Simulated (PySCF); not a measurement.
**CH$_{2}$O$_{2}$: NMR shielding calculation**

- system: CH$_{2}$O$_{2}$, SMILES O=CO
- method: GIAO PBE0/pcSseg-1 NMR shielding, non-relativistic, gas phase (PySCF 2.14.0)

The geometry comes from this level: GFN2-xTB, MD frame at 5100 fs, 200 K. Figures and captions count atoms from 1; the log counts them from 0 in places.

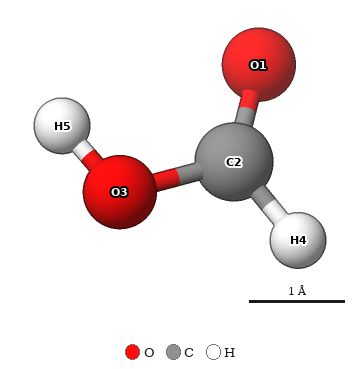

Fig. 1: The structure as given in the input (ball-and-stick view, seen at a tilt; atoms are numbered from 1 in the order of the input).

The input
```
{"job": {"kind": "nmr", "xc": "PBE0", "basis": "pcSseg-1", "pop": false}, "charge": 0, "multiplicity": 1}
O      4.692085     2.354908     0.129005
C      5.032778     2.436317    -1.040221
O      4.218602     2.301181    -2.080554
H      6.024369     2.676569    -1.419109
H      3.348175     2.094724    -1.783417
```

The first line tells a small driver script what to run in PySCF; the rest is the geometry in Å.

Command:
```bash
OMP_NUM_THREADS=1 python <driver script> task.json out
```

What the program printed
```
coarse grid: 4504 points
cycle   1  E = -189.3628486080  dE =  5.204e-01  |g| = 8.716e-01  |ddm| = 1.886e+00
cycle   2  E = -189.0084669756  dE =  3.544e-01  |g| = 1.623e+00  |ddm| = 1.354e+00
cycle   3  E = -189.4882793502  dE = -4.798e-01  |g| = 2.891e-01  |ddm| = 1.011e+00
cycle   4  E = -189.5026277795  dE = -1.435e-02  |g| = 7.299e-02  |ddm| = 1.826e-01
cycle   5  E = -189.5035091801  dE = -8.814e-04  |g| = 1.265e-02  |ddm| = 3.864e-02
cycle   6  E = -189.5035419711  dE = -3.279e-05  |g| = 3.429e-03  |ddm| = 9.314e-03
cycle   7  E = -189.5035442164  dE = -2.245e-06  |g| = 6.811e-04  |ddm| = 2.277e-03
final grid: 44368 points
cycle   8  E = -189.5411124700  dE = -2.520e-06  |g| = 1.004e-02  |ddm| = 1.082e-02
cycle   9  E = -189.5410731728  dE =  3.930e-05  |g| = 1.786e-02  |ddm| = 1.279e-02
cycle  10  E = -189.5411286670  dE = -5.549e-05  |g| = 2.252e-03  |ddm| = 9.140e-03
cycle  11  E = -189.5411295691  dE = -9.021e-07  |g| = 1.303e-04  |ddm| = 1.150e-03
cycle  12  E = -189.5411295722  dE = -3.114e-09  |g| = 2.259e-05  |ddm| = 9.104e-05
cycle  13  E = -189.5411295723  dE = -1.058e-10  |g| = 6.883e-06  |ddm| = 2.153e-05
```

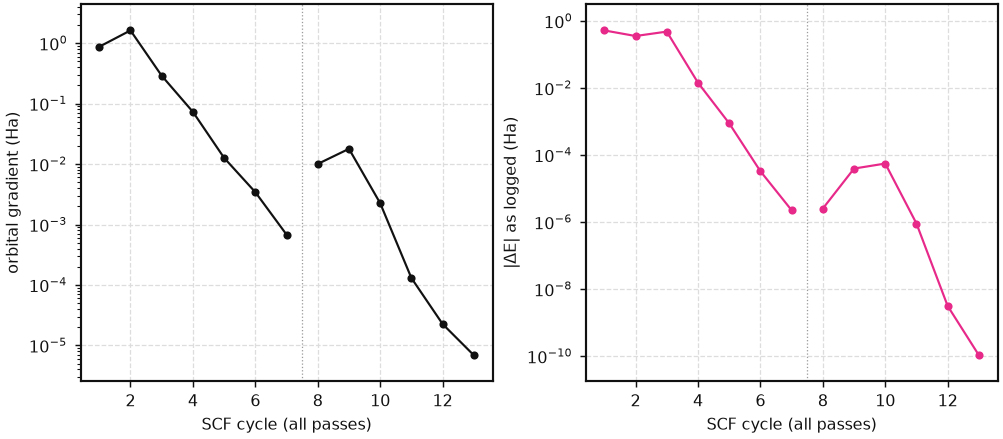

Fig. 2: Convergence of the self-consistent field: orbital gradient and size of the energy change against the SCF cycle. The dotted line marks the change from a coarse to the final integration grid. The first 7 cycles use a coarse grid, the final grid takes over at cycle 8, and the field converges after 13 cycles in all.

```
converged SCF energy = -189.5411295723

GIAO shielding tensors (ppm)
atom      isotropic    diamagn.    paramagn.     s11        s22        s33       span
  0 O     -132.200     406.039    -538.239   -396.874   -260.149    260.422    657.296
  1 C       17.089     239.815    -222.726    -93.751     62.806     82.212    175.963
  2 O      122.929     399.032    -276.103    -51.231    177.313    242.705    293.936
  3 H       23.952      20.277       3.675     20.678     24.272     26.906      6.228
  4 H       25.984      42.274     -16.289     20.940     23.822     33.191     12.251
```

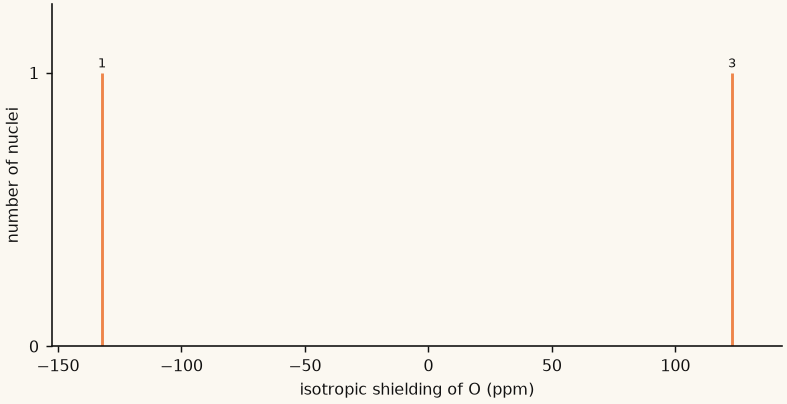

Fig. 3: Isotropic shieldings of the oxygen nuclei in this fixed geometry, labelled by atom number; shielding grows to the right, so chemical shift grows to the left. The least shielded is O1 (−132.2 ppm), the most shielded O3 (122.9 ppm).

Key numbers

```csv
quantity,value
outcome,converged
total energy,−189.541130 hartree
HOMO,−8.46 eV
LUMO,−0.17 eV
dipole moment,1.77 D
"isotropic shielding, O",−132.2 to 122.9 ppm
"isotropic shielding, C",17.1 ppm
"isotropic shielding, H",24.0 to 26.0 ppm
hardware,"1 CPU thread, shared host"
wall time,1.2 s
peak memory,0.35 GiB
```

Hardware: one thread of Intel Xeon Platinum 8581C. The machine was shared with other jobs.
